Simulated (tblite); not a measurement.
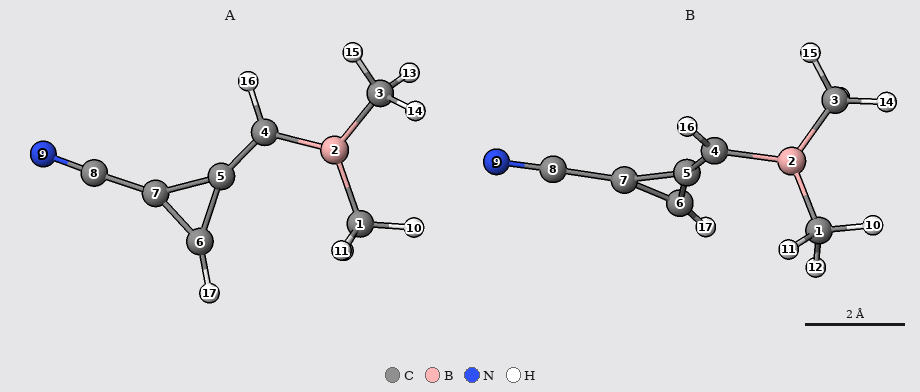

Two geometries of C7H8BN, drawn at one scale. One is the start of a relaxation, the other its converged end. The picture is a ball-and-stick view, seen at a tilt.

Method: tblite, GFN2-xTB geometry optimisation, gas phase. 

Q: Which geometry has the lower energy?

A: Structure A is the relaxed one. Over 147 geometry steps the energy falls by 68.6 kJ/mol. H17 moves most after the best rigid fit: 2.31 Å. Largest moves by element: H 2.31 Å, C 1.30 Å, N 0.49 Å, B 0.39 Å. Some distances before and after: C7–C8 1.459 → 1.372 Å, C1–H10 1.133 → 1.088 Å, B2–C4 1.580 → 1.541 Å, C1–H11 1.124 → 1.091 Å. Bond angles that change, for instance: B2–C4–C5 115.9° → 123.9°, C5–C4–H16 123.5° → 116.2°, C4–C5–C6 160.3° → 154.0°. Groups turn about B2–C4 by about 85°, C1–B2 by about 40°.

Run time: the GFN2-xTB geometry optimisation behind this (17 atoms in its input) took 1.7 s of wall time on one thread of Arm Neoverse N1, with a peak memory of 0.18 GiB. The host was shared with other jobs, which can slow a run.
